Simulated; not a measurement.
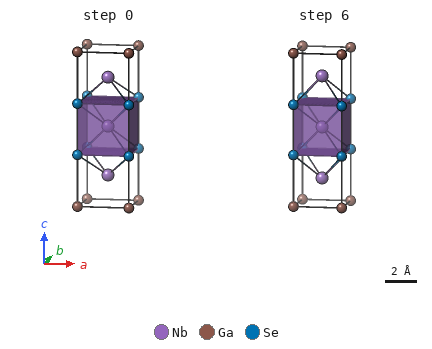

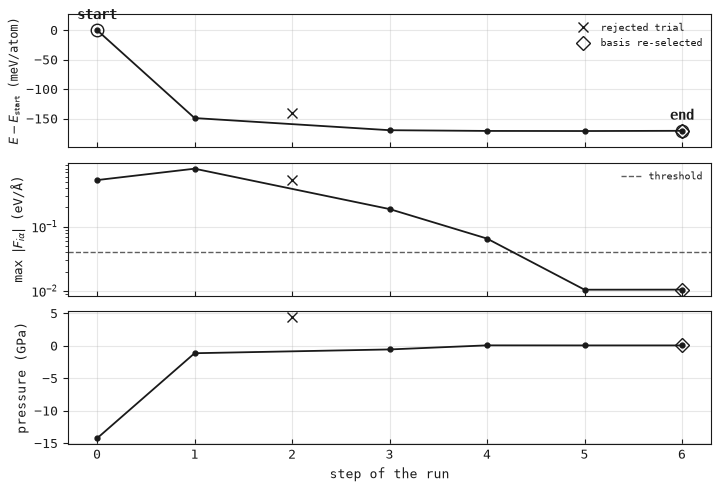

First and last geometry of a relaxation of crystalline Nb₃GaSe₂ (a generated structure, set up in P4/mmm) (coarse preliminary run), with the history of the run. Style: polyhedral. Shown: the cell of the calculation, slightly off an axis.

Level of theory: DFT PBE, scalar-relativistic, plane waves, PAW.

Input file:
```yaml
crystal:
  lattice:
    - [3.38659728, 0.0, 0.0]
    - [0.0, 3.38659728, 0.0]
    - [0.0, 0.0, 10.12493777]
  atoms:
    - { symbol: Nb, position: [0.5, 0.5, 0.183745] }
    - { symbol: Nb, position: [0.5, 0.5, 0.5] }
    - { symbol: Nb, position: [0.5, 0.5, 0.816255] }
    - { symbol: Ga, position: [0.0, 0.0, 0.0] }
    - { symbol: Se, position: [0.0, 0.0, 0.33426499] }
    - { symbol: Se, position: [0.0, 0.0, 0.66573501] }
basis:
  ecutwfc: 420
kpoints:
  mp_grid: { grid: [6, 6, 2] }
hamiltonian:
  xc: pbe
scf:
  occupations: { method: gaussian, width: 0.1 }
  lower_state_search: "off"
output:
  forces: true
  stress: true
  eigenvalues: true
relax:
  adjacent_minimum: "off"
  f_tol: 0.04
  max_steps: 70
  cell: { stress_tol: 0.4 }
```

Launched with:
```bash
dft run input.yaml --threads 1 --pin off --max-ram 2560MiB --backend cpu --events-out ev --progress --plain --runs-dir out
```

Q: Read the history and describe the run.

A: It converged. Over 4 accepted moves (6 points after the start) the energy falls by 171 meV per atom. The largest force component goes from 0.53 to 0.01 eV/Å. The pressure goes from −14.23 to 0.07 GPa. The line search rejected the trial step at point 2 of the run, counted from 0. The SCF was repeated once at an unchanged geometry on a basis and grid sized afresh for the cell, which shifted the energy by 0.4 meV per atom at most. The largest moves relative to the cell, 0.17 Å, are those of Nb1 and Nb3. Nb3 goes along +c. By element the largest moves are Nb 0.17 Å, Se 0.02 Å. Ga stays in place. The drawn cell changes as follows: a = b 3.387 → 3.175 Å (−6.3 %), c 10.125 → 10.042 Å (−0.8 %); the volume changes by −12.8 %. Near-neighbour distances that change, for instance: Nb1–Ga4 3.032 → 2.803 Å, Nb1–Nb1 3.387 → 3.175 Å, Nb2–Se5 2.924 → 2.783 Å, Nb1–Nb2 3.202 → 3.342 Å. Among the angles between lasting bonds that change: Se5–Nb1–Se5 115.1° → 105.8°, Se5–Nb1–Se5 73.2° → 68.7°. The space group stays P4/mmm (No. 123).

```
step  E − E(0), meV/atom  largest force component, eV/Å  pressure, GPa  volume, Å³/atom                      note
   0                0.00                         0.5310         -14.23           19.354                          
   1             -148.93                         0.7984          -1.14           17.055                          
   2             -139.82                         0.5364           4.40           16.501                  rejected
   3             -169.51                         0.1880          -0.55           16.932                          
   4             -170.74                         0.0653           0.07           16.865                          
   5             -170.90                         0.0105           0.07           16.870                          
   6             -170.54                         0.0105           0.07           16.870  same geometry, new basis
```

Cost: the PBE cell relaxation behind this (6 atoms in its input) needed 1.9 min on one thread of AMD EPYC (Zen 3), with a peak memory of 0.48 GiB. The host was shared with other jobs. The program was a development build.
